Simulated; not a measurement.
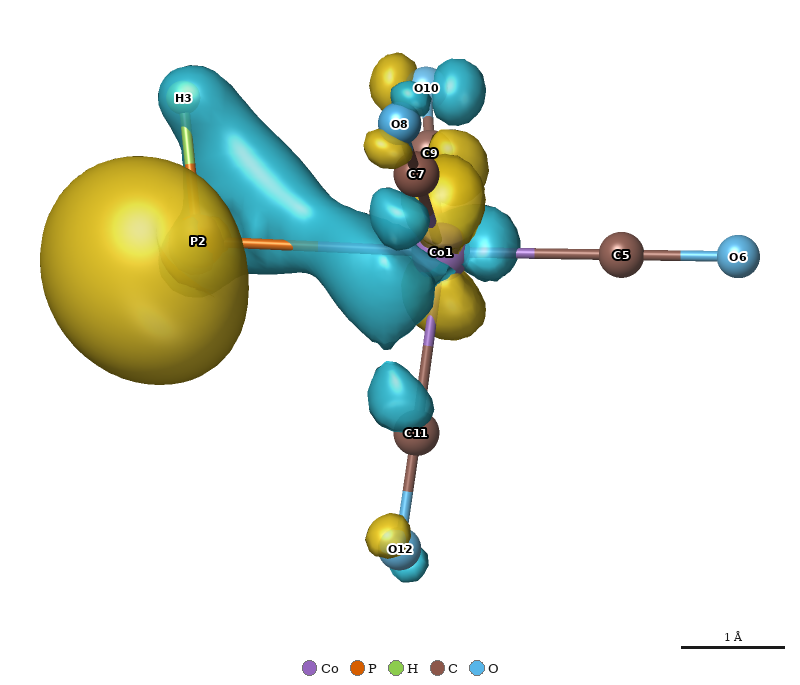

Figure 1: C4H2CoO4P. One frontier orbital at ±0.15 Å⁻³ᐟ² (yellow and cyan are the two phases), seen at a tilt.

Geometry: r2SCAN-D4/def2-SVP.

Theory: RKS PBE0-D4/def2-TZVP.

Input

```
crystal:
  periodic: [false, false, false]
  atoms:
    - {symbol: Co, position_ang: [0.081679, -0.140360, -0.369632]}
    - {symbol: P, position_ang: [0.046477, -0.136078, 2.018876]}
    - {symbol: H, position_ang: [0.472487, 1.212533, 2.245601]}
    - {symbol: H, position_ang: [-1.326545, 0.216494, 2.223615]}
    - {symbol: C, position_ang: [0.058602, -0.061880, -2.138513]}
    - {symbol: O, position_ang: [0.042840, -0.008794, -3.283231]}
    - {symbol: C, position_ang: [1.860498, -0.178960, -0.180311]}
    - {symbol: O, position_ang: [2.999933, -0.195998, -0.046508]}
    - {symbol: C, position_ang: [-0.810117, 1.375428, -0.136744]}
    - {symbol: O, position_ang: [-1.389295, 2.361448, -0.013294]}
    - {symbol: C, position_ang: [-0.749911, -1.717938, -0.215463]}
    - {symbol: O, position_ang: [-1.286638, -2.725895, -0.104408]}
basis:
  gaussian: {orbitals: def2-TZVP, initial_orbitals: start.molden}
hamiltonian: {xc: pbe0, dispersion: d4}
scf: {omitted_lower_state_checks: [starts]}
output: {orbitals: {seedname: orbitals}}
```

Run with:

```sh
dft run in.yaml --threads 2 --pin off --events-out ev --progress --plain --max-ram 32768MiB --backend cuda --devices 0, --max-vram 18GiB
```

**Which orbital is it: HOMO or LUMO?**

The HOMO, at −7.19 eV. By Hirshfeld shares it lies mainly on P2 (about 50 %) and Co1 (about 25 %).

The PBE0-D4/def2-TZVP single point behind this (12 atoms in its input) took 7 s of wall time on one NVIDIA H100 GPU, with 2 threads of AMD EPYC 7R13. The host and GPU were shared, so the time is rough. The program was a development build.
